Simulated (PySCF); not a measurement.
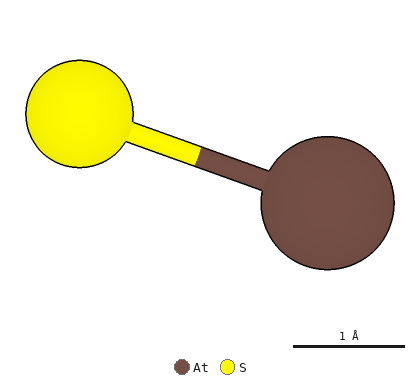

A diatomic species, drawn at its PBE0/cc-pVTZ(-PP) (UKS) bond length. Charge 0, doublet. Singly occupied orbitals: π↑. Program: PySCF 2.14.0; At cc-pVTZ-PP with ECP60, S cc-pV(T+d)Z; scalar-relativistic core potentials.

Give the equilibrium distance, the harmonic wavenumber and the dissociation energy to ground-configuration atoms with PBE0/cc-pVTZ(-PP) (UKS).

The species is SAt.

| level | r_e (Å) | ω_e (cm⁻¹) | D_e (eV) |
| --- | --- | --- | --- |
| PBE0/cc-pVTZ(-PP) (UKS) | 2.397 | 384 | 2.31 |
